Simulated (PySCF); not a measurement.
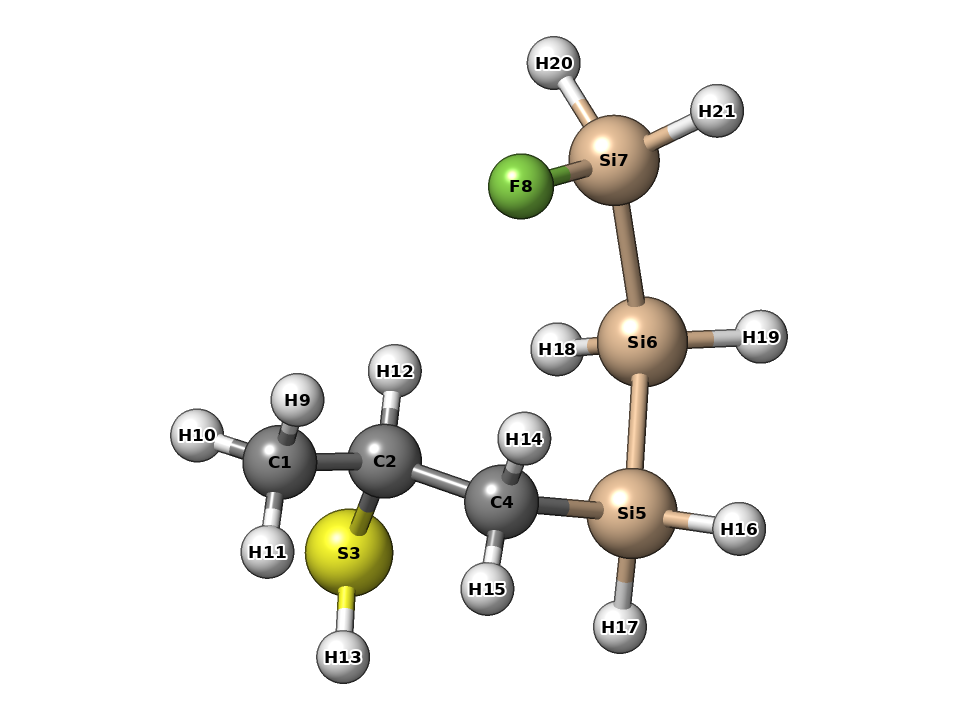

Every bond is drawn as one stick. The geometry was computed by an optimisation with GFN2-xTB. No frequency run is at hand to confirm it as a minimum. Level of theory: PBE0/pcSseg-1 (PySCF 2.14.0).

List the Mayer bond orders of C1–C2, C2–S3, C2–C4, C4–Si5, Si5–Si6, Si6–Si7, Si7–F8 (bonds between heavy atoms, one of each equivalent set).

```csv
bond,Mayer order,length (Å)
C1–C2,1.02,1.520
C2–S3,1.03,1.837
C2–C4,0.99,1.518
C4–Si5,0.90,1.913
Si5–Si6,0.88,2.325
Si6–Si7,0.88,2.314
Si7–F8,0.85,1.624
```

The geometry is semi-empirical. Around Si such bond lengths and angles can be off by a tenth of an ångström or more and by several degrees, and values that hang on the shape move with them.

Time and hardware: the PBE0/pcSseg-1 NMR shielding run behind this (21 atoms in its input) took 84 s of wall time on one thread of Arm Neoverse N1, with a peak memory of 1.1 GiB. The host was shared with other jobs.
